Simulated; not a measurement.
# Relaxing random alloy of the monolayer 2H MoS2-MoSe2 line, x = 0.88 (75 atoms), part 3 of 3

Wanted: the relaxed structure of random alloy of the monolayer 2H MoS2-MoSe2 line, x = 0.88 (75 atoms) and its electronic structure.

Kohn-Sham DFT, PBE, PAW (set soft_2, large core), plane waves.

The cell: 25 Mo, 44 Se and 6 S. The host structure and its lattice constant were typed by rule, without a check against the phase diagram. Only the Γ point is sampled in the main run, in a cell whose shortest periodic width is 14 Å.

So far. Step 3 (Relaxation): The relaxation changed the energy by -20.8 meV/atom, and atoms moved by 0.064 Å r.m.s., 0.19 Å at most. Step 6 (K-mesh 2×2×1): Forces differ from those of the single point at the relaxed geometry by 2.1 meV/Å r.m.s.; the energy by -0.62 meV/atom and the gap by -0.19 eV. It took 11 s and 17 cycles; the reference's time can't be set against it, since the two runs asked for unlike analyses.

## Step 7: Functional HSE06

HSE06 mixes in a quarter of exact exchange at short range, which counters self-interaction, at a higher cost.

This step: Kohn-Sham DFT, HSE06, PAW (set soft_2, large core), plane waves.

input.yaml reads:

```yaml
crystal:
  lattice:
    - [16.5125, 0.0, 0.0]
    - [-8.25625, 14.30024, 0.0]
    - [0.0, 0.0, 18.5]
  atoms:
    [... the 75 atom lines of step 5 ...]
kpoints:
  mp_grid: { grid: [1, 1, 1] }
hamiltonian:
  xc: hse06
  pseudopotentials: { kind: paw, core: large }
scf:
  occupations: { method: fermi_dirac, width: 0.025 }
output:
  forces: true
  populations: true
  dos:
    method: { smearing: { sigma: 0.08 } }
    de: 0.05
    projected: { site_lists: { Mo: [Mo], S: [S], Se: [Se] } }
  eigenvalues: true
```

Command:

```
> dft run input.yaml --threads 5 --pin off --max-ram 76800MiB --backend cuda --events-out ev --progress --plain --runs-dir out
```

Numbers of over 12 decimals in the logs are rounded to 6 here.

What it wrote:

```text
[...]
GPU FFT provider: cuFFT
GPU libraries: cuBLAS 13.8.2, cuFFT 12.4.0, cuSOLVER 12.3.4
Crystal: 75 atoms, lattice volume = 4368.455 Å³
Basis set: ecut = 420 eV, 85453 PW (Γ), exchange–correlation on 240×240×250 points (8 copies of the dense FFT grid, shifted against one another)
Bands: 400, of which v1, the nominal top of the filled ones, is band 325 counted from 1 (324 counted from 0)
Symmetry: 1 space group operations
[...]
k-points: 1
[...]
GPU buffer pool allocated for 1800000 grid points (all kernels)
[...]
SCF iter   1: F=—  HF=-242833.955851 eV  |F-HF|=—  |Δ(HF+E_count)|=         —  Δρ=4.27e-2  dr2=1.19e2  ethr=1.83e-2  ⟨swp⟩=2.0  Hψ=1968  notcnv=0
[...]
SCF iter   4: F=—  HF=-242807.129236 eV  |F-HF|=—  |Δ(HF+E_count)|=    7.13e0  Δρ=6.38e-3  dr2=1.83e0  ethr=4.00e-4  ⟨swp⟩=17.0  Hψ=1922  notcnv=0
eigensolver tolerance schedule: the retry pair's looser diagonalisation over-reported the residual by 0.42 of it (diagonalisation noise at 0.46 of the residual, at the tolerance the schedule requests for it); recorded, not acted on — ethr = c·dr2/N_el stays at c = 1.0e-1
SCF iter   5: F=—  HF=-242808.569619 eV  |F-HF|=—  |Δ(HF+E_count)|=    1.44e0  Δρ=9.81e-3  dr2=2.03e1  ethr=2.82e-4  ⟨swp⟩=12.0  Hψ=1367  notcnv=0  defer=5  recentre
SCF iter   6: F=—  HF=-242807.029074 eV  |F-HF|=—  |Δ(HF+E_count)|=    1.54e0  Δρ=2.85e-3  dr2=8.51e-1  ethr=2.82e-4  ⟨swp⟩=12.0  Hψ=1300  notcnv=0  defer=5
[...]
SCF iter  12: F=—  HF=-242806.928302 eV  |F-HF|=—  |Δ(HF+E_count)|=   1.18e-3  Δρ=1.26e-4  dr2=1.85e-3  ethr=7.19e-7  ⟨swp⟩=4.0  Hψ=751  notcnv=0  defer=3
SCF iter  13: F=-242806.928115 eV  HF=-242806.928208 eV  |F-HF|=9.25e-5  |Δ(HF+E_count)|=   9.45e-5  Δρ=5.01e-5  dr2=1.40e-4  ethr=2.84e-7  ⟨swp⟩=5.0  Hψ=848  notcnv=0  defer=3
SCF 1 stopped early in 13 iterations: F = -242806.928115 eV  dr2 = 1.40e-4
[...]
GPU FFT provider: cuFFT
GPU libraries: cuBLAS 13.8.2, cuFFT 12.4.0, cuSOLVER 12.3.4
[...]
GPU buffer pool allocated for 1800000 grid points (all kernels)
[...]
Exchange kernel: α = 0.2500, screened, ω = 0.2079 Å⁻¹, Wigner–Seitz truncation, v(0) = 1037.0724 eV·Å³, q-mesh 1×1×1, nearest image of the exchange supercell L = 16.51 Å, pair-density grid 72×72×80, without the augmentation charges, whose exchange is taken in its separable form (sized by the pseudopotential files, 96×96×125 at the most)
Frozen-core exchange: fock
SCF iter   1: F=—  HF=-242924.361521 eV  |F-HF|=—  |Δ(HF+E_count)|=         —  Δρ=7.10e-3  dr2=4.79e0  ethr=2.16e-7  ⟨swp⟩=10.0  Hψ=2750  notcnv=0  reapply=1
[...]
SCF iter  10: F=—  HF=-242923.687119 eV  |F-HF|=—  |Δ(HF+E_count)|=   5.32e-4  Δρ=7.02e-5  dr2=6.84e-4  ethr=5.33e-8  ⟨swp⟩=4.0  Hψ=927  notcnv=0
SCF iter  11: F=-242923.687038 eV  HF=-242923.687049 eV  |F-HF|=1.19e-5  |Δ(HF+E_count)|=   6.96e-5  Δρ=3.51e-5  dr2=5.25e-5  ethr=5.33e-8  ⟨swp⟩=3.0  Hψ=752  notcnv=0
SCF 2 stopped early in 11 iterations: F = -242923.687038 eV  dr2 = 5.25e-5
  Residual-converged pass: ⟨swp⟩=5.0  Hψ=1430  notcnv=0  max |occ|·‖R‖ = 6.1e-6 eV (tolerance 6.7e-6 eV)  dr2=5.26e-5  dr2_onsite=3.66e-6  max |Δocc| = 0.0e0
hybrid outer 1: dexx = +2.590e-1 eV, tail = 1.73e-4 eV
GPU FFT provider: cuFFT
GPU libraries: cuBLAS 13.8.2, cuFFT 12.4.0, cuSOLVER 12.3.4
GPU buffer pool allocated for 1800000 grid points (all kernels)
[...]
Frozen-core exchange: fock
SCF iter   1: F=—  HF=-242923.686276 eV  |F-HF|=—  |Δ(HF+E_count)|=         —  Δρ=2.78e-5  dr2=6.56e-5  ethr=1.33e-7  ⟨swp⟩=10.0  Hψ=1006  notcnv=0
[...]
SCF iter  10: F=—  HF=-242923.686274 eV  |F-HF|=—  |Δ(HF+E_count)|=   1.86e-9  Δρ=3.99e-7  dr2=2.28e-8  ethr=5.92e-12 (applied; sched 4.12e-12)  ⟨swp⟩=4.0  Hψ=742  notcnv=0
SCF iter  11: F=-242923.686274 eV  HF=-242923.686274 eV  |F-HF|=4.07e-9  |Δ(HF+E_count)|=  9.90e-10  Δρ=2.82e-7  dr2=8.70e-9  ethr=1.05e-11 (applied; sched 2.27e-12)  ⟨swp⟩=2.0  Hψ=729  notcnv=0
SCF 3 converged in 11 iterations: F = -242923.686274 eV  dr2 = 8.70e-9
[...]
hybrid outer 2: dexx = +5.384e-6 eV, tail = 3.37e-8 eV, Δε = 1.77e-3 eV (about 2.95e-5 eV left of the loop's levels), ΔF = 4.20e-3 eV/Å (tail 4.42e-4)
hybrid SCF converged: 2 outer / 22 inner (+13 warm-up), last move |dexx| = 5.38e-6 eV, tail = 3.37e-8 eV
Stability not checked: this state was not tested for a lower state beside it, because the functional holds exact exchange (a hybrid, or Hartree-Fock), whose exchange loop this test does not read (fock_operator; see scf.lower_state_search)
Free energy (F): -242923.686275 eV
Frozen-core exchange: fock
[...]
Internal energy: -242923.686275 eV  (E = F + TS)
E sigma→0 (E₀):  -242923.686275 eV
Fermi energy:    0.541416 eV
[...]
Σ components = -242923.686275   (vs F -242923.686275, Δ=-2.91e-11)
--- Forces (eV/Å), atoms counted from 1 ---
  atom   1  Mo    -0.00083207    -0.01032130    -0.00981042
  atom   2  Se    -0.00099738     0.00902887    -0.55589083
  atom   3  Se     0.00357078     0.00400932     0.55493272
  atom   4  Mo     0.00485951    -0.00570441     0.00385685
[...]
atom  75  Se     0.00143036    -0.00012556     0.56093920
  max |Σ_I F_I| component: 1.08e-4 eV/Å
--- Band table (eV) ---
[...]
--- Löwdin populations: 75 sites ---
  site symbol       q [e]
     0     Mo     13.6344
     1     Se      6.0782
     2     Se      6.0786
[...]
74     Se      6.0761
  spilling = 0.007976 (of n_electrons = 650.000000)
```

Run time: 27 s. Hardware: 1 × NVIDIA H100 80GB HBM3 with 5 threads of AMD EPYC 7R13 (Zen 3), shared host; peak memory 3.2 GiB; 35 s of CPU time.

That memory is the host's; the program planned up to 10.9 GiB on the GPU.

Geometry and reference: those of the single point at the relaxed geometry.

Forces differ from those of the single point at the relaxed geometry by 259 meV/Å r.m.s.; the gap by +0.56 eV. It took 27 s and 35 cycles; the reference's time can't be set against it, since the two runs asked for unlike analyses.

Numbers from this run:

| Item | Value |
| --- | --- |
| free energy | -242923.6863 eV |
| free energy per atom | -3238.9825 eV/atom |
| SCF cycles | 35 |
| r.m.s. force component | 0.2592 eV/Å |
| longest force | 0.5756 eV/Å |
| Fermi energy | 0.5414 eV |
| gap (highest filled to lowest empty level) | 2.412 eV |
| spilling of the projection | 0.007976 |

Length of the force by element:

```
element  coordination  atoms  mean length of the force (eV/Å)  spread   least    most
     Mo           all     25                           0.0241   0.015  0.0051  0.0604
      S           all      6                            0.479  0.0017   0.477   0.482
     Se           all     44                            0.558  0.0067   0.551   0.576
```

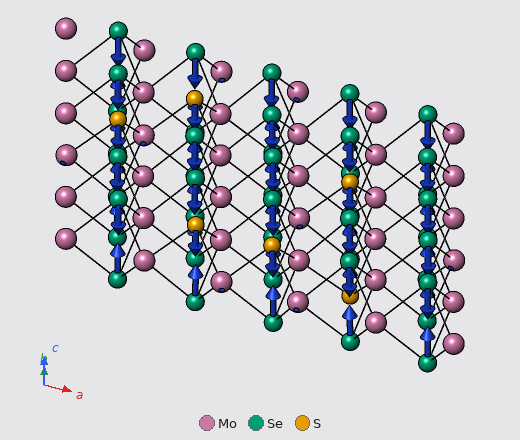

Forces as arrows; the longest in the cell is 0.576 eV/Å. Bonds to atoms that aren't drawn are left out. Some periodic images of atoms are drawn too.

Löwdin charges by element (they lack the spilled electrons, 0.069 e an atom on average):

```
element  coordination  atoms  mean charge (e)  spread    least     most
     Mo           all     25            0.371  0.0043    0.365    0.379
      S           all      6           -0.115  0.0011   -0.117   -0.113
     Se           all     44          -0.0771  0.0026  -0.0831  -0.0703
```

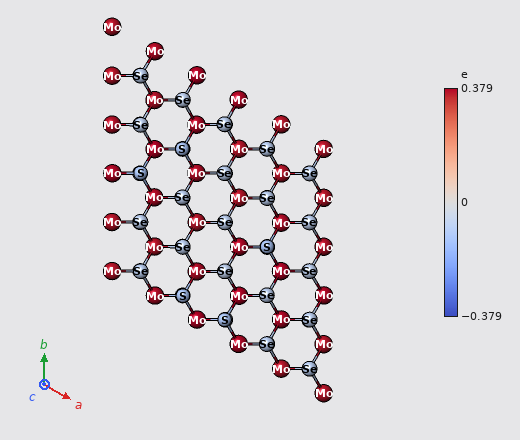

Atoms coloured by Löwdin charge. Bonds to atoms that aren't drawn are left out. Some periodic images of atoms are drawn too.

Density of states as counts of states in windows of 1 eV (from the Fermi level), total and the larger projections:

```
from (eV)  to (eV)  total  Se p  Mo d  S p  Se s
      -18      -17    0.0   0.0   0.0  0.0   0.0
      -17      -16   12.6   0.4   0.2  0.0   6.6
      -16      -15   28.7   1.0   1.5  0.1  20.0
      -15      -14   58.8   1.1   7.5  0.1  43.5
      -14       -8    0.0   0.0   0.0  0.0   0.0
       -8       -7   10.1   5.3   2.4  1.2   0.3
       -7       -6   58.1  32.6  15.7  5.7   1.0
       -6       -5   53.8  30.3  13.4  4.7   2.8
       -5       -4   64.1  35.1  20.4  5.3   1.3
       -4       -3   63.4  36.4  20.4  4.0   1.2
       -3       -2   54.2  32.2  16.7  3.0   0.5
       -2       -1   46.3  13.0  30.1  1.6   0.4
       -1        1    0.0   0.0   0.0  0.0   0.0
        1        2   78.9  19.6  52.5  2.1   0.9
```

The stored curve holds about 450 of the 650 electrons; the rest, give or take the few that broadening carries across the Fermi level, lie in deeper levels below its range.

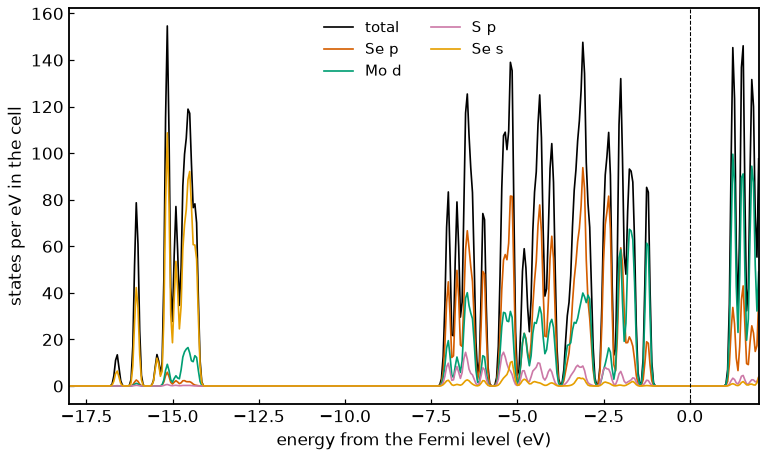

Total and projected density of states, with the broadening of the input.

The levels nearest the highest filled one (over half full), pooled over k-points and spins:

```
level less the highest filled one (eV)  occupation
                               -0.0405           2
                               -0.0376           2
                               -0.0269           2
                               -0.0225           2
                               -0.0186           2
                                     0           2
                                  2.41           0
                                  2.41           0
                                  2.44           0
                                  2.44           0
                                  2.44           0
                                  2.46           0
```

## Step 8: Functional PBEsol

PBEsol restores the gradient expansion of exchange for slowly varying densities and usually gives shorter bonds in solids than PBE.

This step: Kohn-Sham DFT, PBEsol, PAW (set soft_2, large core), plane waves.

Changes to input.yaml since step 7:

```diff
@@ -10,3 +10,3 @@
 hamiltonian:
-  xc: hse06
+  xc: pbesol
   pseudopotentials: { kind: paw, core: large }
```

What it wrote:

```text
[...]
GPU FFT provider: cuFFT
GPU libraries: cuBLAS 13.8.2, cuFFT 12.4.0, cuSOLVER 12.3.4
Crystal: 75 atoms, lattice volume = 4368.455 Å³
Basis set: ecut = 420 eV, 85453 PW (Γ), exchange–correlation on 240×240×250 points (8 copies of the dense FFT grid, shifted against one another)
Bands: 400, of which v1, the nominal top of the filled ones, is band 325 counted from 1 (324 counted from 0)
Symmetry: 1 space group operations
[...]
k-points: 1
[...]
GPU buffer pool allocated for 1800000 grid points (all kernels)
[...]
SCF iter   1: F=—  HF=-239297.275016 eV  |F-HF|=—  |Δ(HF+E_count)|=         —  Δρ=4.38e-2  dr2=1.24e2  ethr=3.10e-3  ⟨swp⟩=9.0  Hψ=2148  notcnv=0
[...]
SCF iter  16: F=—  HF=-239267.362228 eV  |F-HF|=—  |Δ(HF+E_count)|=   2.68e-9  Δρ=1.86e-6  dr2=3.01e-7  ethr=2.33e-10  ⟨swp⟩=2.0  Hψ=511  notcnv=0  defer=51
SCF iter  17: F=-239267.362228 eV  HF=-239267.362228 eV  |F-HF|=2.89e-8  |Δ(HF+E_count)|=   4.78e-8  Δρ=1.05e-6  dr2=8.45e-8  ethr=1.54e-11  ⟨swp⟩=17.0  Hψ=2317  notcnv=0
SCF 1 converged in 17 iterations: F = -239267.362228 eV  dr2 = 8.45e-8
[...]
SCF converged after 17 iterations
Free energy (F): -239267.362228 eV
[...]
Internal energy: -239267.362228 eV  (E = F + TS)
E sigma→0 (E₀):  -239267.362228 eV
Fermi energy:    0.609982 eV
[...]
Σ components = -239267.362228   (vs F -239267.362228, Δ=0.00e0)
--- Forces (eV/Å), atoms counted from 1 ---
  atom   1  Mo    -0.00169111    -0.00160445    -0.00258528
  atom   2  Se    -0.00485168     0.00118868    -0.40180568
  atom   3  Se     0.00004557     0.00154706     0.39228107
  atom   4  Mo     0.00315381     0.00201206    -0.00257286
[...]
atom  75  Se     0.00155271     0.00022483     0.39581317
  max |Σ_I F_I| component: 1.59e-5 eV/Å
--- Band table (eV) ---
[...]
--- Löwdin populations: 75 sites ---
  site symbol       q [e]
     0     Mo     13.6801
     1     Se      6.0632
     2     Se      6.0639
[...]
74     Se      6.0618
  spilling = 0.007361 (of n_electrons = 650.000000)
```

Elapsed: 6.7 s, on 1 × NVIDIA H100 80GB HBM3 with 5 threads; peak memory 1.8 GiB; 8.4 s of CPU time.

That memory is the host's; the program planned up to 7.6 GiB on the GPU.

Geometry and reference: those of the single point at the relaxed geometry.

Forces differ from those of the single point at the relaxed geometry by 186 meV/Å r.m.s.

## Step 9: The ladder side by side

Differences are against the single point at the relaxed geometry (Kohn-Sham DFT, PBE, PAW (set soft_2, large core), plane waves), whose r.m.s. force component is 0.00209 eV/Å. Energies are set beside the reference only for runs with its functional, potentials and electron count. Times are for 1 × NVIDIA H100 80GB HBM3 with 5 threads of AMD EPYC 7R13 (Zen 3), shared host. The reference's time includes grids, which some other runs skip.

```
              run  Δ force, r.m.s. (meV/Å)  Δ energy (meV/atom)  Δ gap (eV)  cycles   time  host memory (GiB)  planned on the GPU (GiB)
        reference                        -                    -           -      17  5.8 s                2.0                       7.6
     k-mesh 2×2×1                     2.10               -0.620      -0.187      17   11 s                4.0                        37
 functional HSE06                      259                    -       0.562      35   27 s                3.2                        11
functional PBEsol                      186                    -     -7.0e-4      17  6.7 s                1.8                       7.6
```

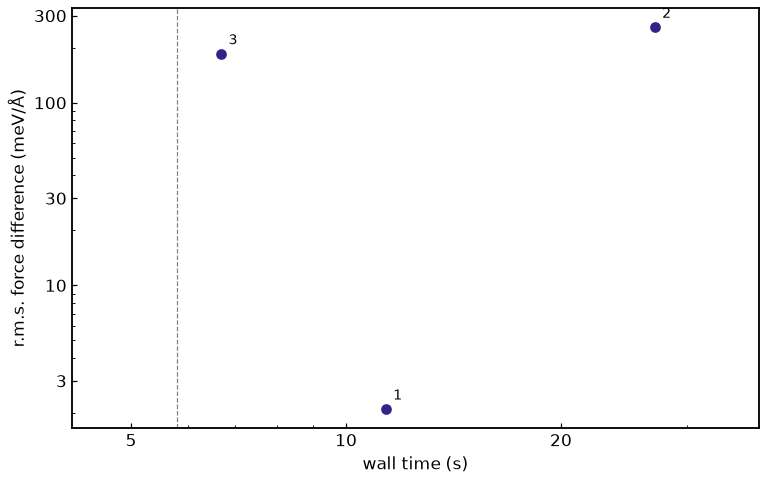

Force difference from the reference against wall time; the dashed line marks the reference's time. Points: 1 k-mesh 2×2×1; 2 functional HSE06; 3 functional PBEsol.

## Step 10: Summary of results

| Item | Value |
| --- | --- |
| energy change in the relaxation | -20.82 meV/atom |
| r.m.s. displacement | 0.064 Å |
| largest displacement | 0.188 Å |
| free energy per atom | -3237.4302 eV/atom |
| r.m.s. force component | 0.00209 eV/Å |
| gap (highest filled to lowest empty level) | 1.849 eV |
| potential in mid-vacuum, over the Fermi level | 4.632 eV |
| wall time of the 6 DFT runs | 66 s |

Relaxation lowers the energy by 20.8 meV/atom and moves atoms by 0.064 Å r.m.s.; the r.m.s. force component goes from 0.50 to 0.0021 eV/Å. By the final cutoffs no bond was broken or made. From the first step to the last the energy fell by 1.562 eV, and the largest move was 0.19 Å (S26). The Mo-S bonds change most in mean length: from 2.521 Å (spread 0.026) to 2.412 Å (spread 0.002). Counting bonds as in the table, all Mo atoms have 6, all S atoms have 3 and all Se atoms have 3 bonded neighbours. The highest filled and lowest empty levels differ by 1.85 eV at Γ alone; the mesh holds the band edges only if they fold onto it, so the gap at this level can be narrower or closed, and states at the surface or the caps may set it. The potential stands 5.58 eV above the highest filled level over the upper face and 5.53 eV under the lower one, a reading of the ionisation potential at this level on the run's k-points, but a rough one: there is no dipole correction, and the values are taken inside the vacuum, not at the faces.

Among the changes of functional, dispersion, potentials or spin set against this reference, functional HSE06 moves the forces most, by 259 meV/Å r.m.s. The gap changes by +0.56 eV with HSE06.

[Logs are printed without paths, hosts, clocks, repeated set-up lines and the standing remarks that a program may print on its own settings, such as how far it seeks lower states.]

[Hosts, paths, dates, database ids (printed as entryN), source tags and the programs' standing remarks are cut or masked in the printed files.]
